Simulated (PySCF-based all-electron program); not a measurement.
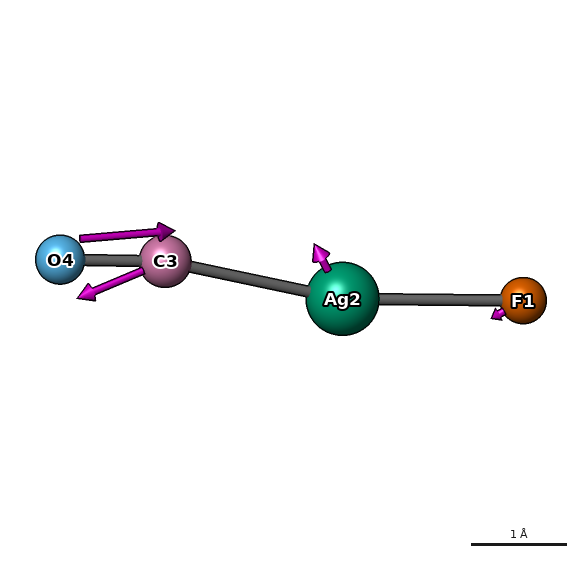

Arrows show the forces on the atoms, 0.4 Å of arrow for 1 eV/Å; forces under a tenth of the largest aren't drawn. The species is neutral and a spin singlet. Level of theory: PBE, all-electron, scalar-relativistic (Koelling-Harmon), large uncontracted Gaussian sets (PySCF-based all-electron program).

> On which atom is the force largest, and how large is it?

On O4: 2.66 eV/Å.

> Which bond do the forces act along most?

C3–O4, now 1.163 Å: the forces pull its atoms together, so a first step downhill shortens it.

List the force components in the frame of the picture (x right, y up, z towards the viewer), in eV/Å.

| atom | Fx | Fy | Fz |
| --- | --- | --- | --- |
| F1 | −0.37 | −0.21 | 0.04 |
| Ag2 | −0.38 | 0.74 | 0.31 |
| C3 | −1.77 | −0.75 | 0.44 |
| O4 | 2.53 | 0.22 | −0.79 |
